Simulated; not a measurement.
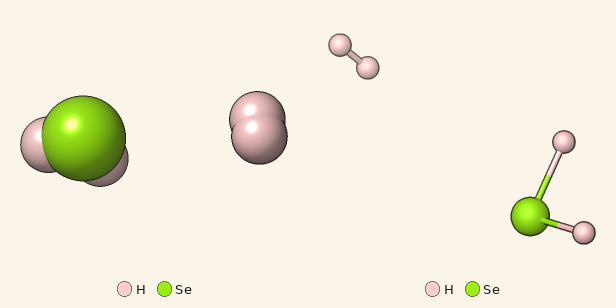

Figure made from data computed with an electronic-structure code.

Both panels show the same species.

Geometry: a pair of rigid molecules at a changed separation.

### What is the molecular formula?

H4Se, 5 atoms: 4 hydrogen and 1 selenium. Judged by distances it falls into 2 fragments: H2, H2Se.

### What is its SMILES?

[H][H].[SeH2]

### Count the bonded pairs by element.

2 Se–H, 1 H–H.

Timing: the PBE-D4/def2-TZVPPD run behind this (5 atoms in its input) took 0.65 s of wall time on 2 threads (processor not recorded). The program was a development build.
